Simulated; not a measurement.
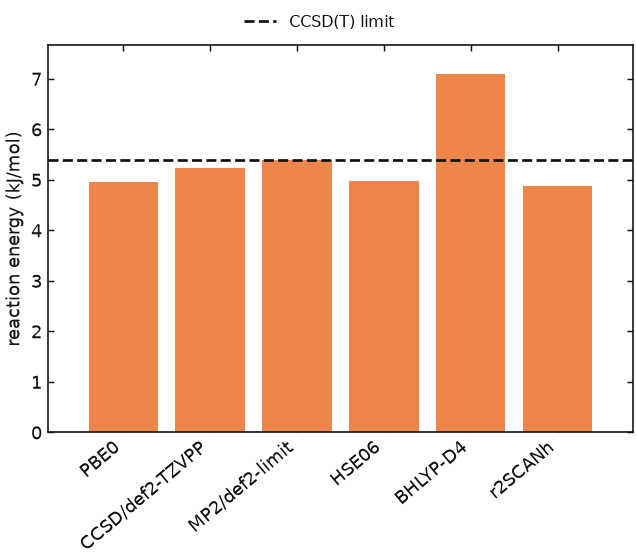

Electronic reaction energy of CH₆BNO (BNCO) + CH₈FGeNSi (C[N]([GeH3])[SiH2]F) → CH₈BGeN (B[N](C)[GeH3]) + CH₆FNOSi (OCN[SiH2]F) (SMILES in brackets) at several levels (functionals in def2-TZVPP unless a basis is named), isolated molecules at PBE0-D4 triple-zeta geometries, minima by their frequencies, no zero-point or thermal terms. The line is frozen-core CCSD(T) at the basis limit (MP2 extrapolated from triple and quadruple zeta, plus CCSD(T) less MP2 in a smaller set). No dispersion term is added to PBE0, HSE06 and r2SCANh. The distance of CCSD/def2-TZVPP to the limit includes basis error.

**What do zero-point energy and temperature add?**

Zero-point change −1.1 kJ/mol; at 298.15 K and 1 bar the CCSD(T) limit plus thermal terms gives an enthalpy of reaction of 4.0 and a free energy of 3.7 kJ/mol (harmonic PBE0-D4 modes, ideal gas).

**Which level comes closest to the line (CCSD(T) limit), and which misses most?**

Closest MP2/def2-limit (5.4 kJ/mol), against 5.4 kJ/mol; farthest BHLYP-D4 (7.1 kJ/mol).

Known limits of this run: no scalar relativity up to krypton; outer-core shells are correlated without core-valence functions, which makes the correlated values less sure; one conformer of each flexible molecule.
